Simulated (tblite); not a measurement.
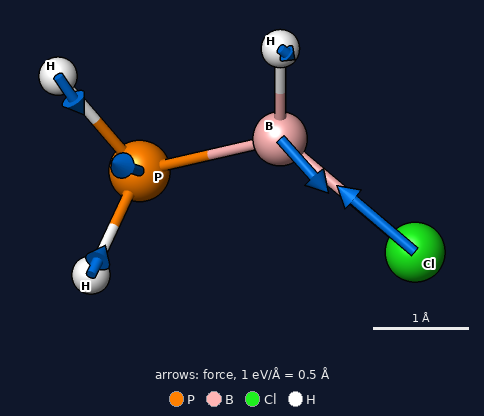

Starting geometry of BPH$_{3}$Cl with the computed forces as blue arrows. The picture is a ball-and-stick view, seen at a tilt.

Computed with GFN2-xTB geometry optimisation, gas phase in tblite. 

Is this structure relaxed? If not, where do the atoms go?

It isn't relaxed: the largest force vector, on the Cl atom, is 2.19 eV/Å. The final displacements follow the starting forces only in part (cosine between the two patterns 0.35). The energy falls by 0.373 eV in 39 geometry steps. The atom that moves furthest after the best rigid fit is an H atom (0.39 Å). By element the largest moves are H 0.39 Å, Cl 0.35 Å, P 0.16 Å, B 0.05 Å. Near-neighbour distances that change, for instance: B–Cl 1.858 → 1.695 Å, H–P 1.461 → 1.380 Å, B–P 1.916 → 1.884 Å, B–H 1.179 → 1.174 Å. Among the angles between lasting bonds that change: B–P–H 94.3° → 100.1°, B–P–H 93.9° → 99.0°. Among other motions, groups turn about B–P by about 35°. Cost: 0.13 s on 1 thread of Arm Neoverse V1, on a shared host.
